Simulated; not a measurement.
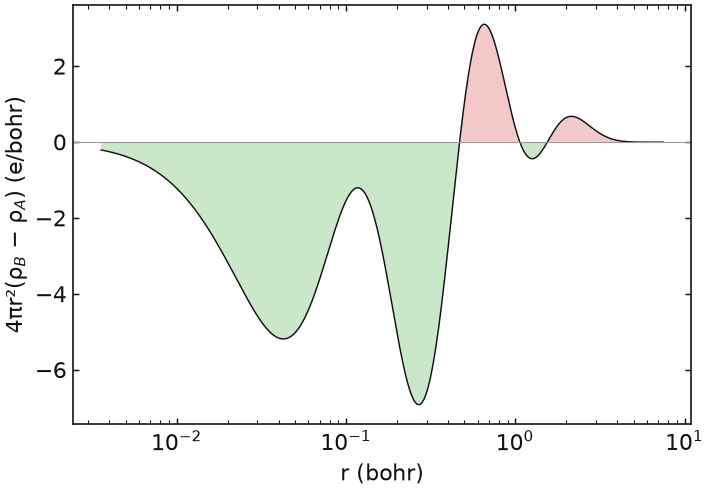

Two nuclei with the same 12 electrons, [Ne] 3s2, were computed: Cl⁵⁺; Si²⁺. Computed with the in-house radial solver: non-relativistic Kohn-Sham, PBE, spin-polarised, spherical densities, point nucleus.

The plot shows the radial density of run B less that of run A; on the logarithmic r axis, areas aren't charges.

**Assign A and B and describe the change of the density.**

A is Cl⁵⁺; B is Si²⁺. B holds 1.9 electrons more than A where the difference is positive (most at r = 0.66 bohr) and 1.9 electrons fewer where it is negative (most at r = 0.27 bohr), with no net change. The larger nuclear charge draws every shell in.

Cost: of two timed runs behind this, the shorter took 1.8 s of wall time and the longer 1.9 s, on one thread (processor not recorded).
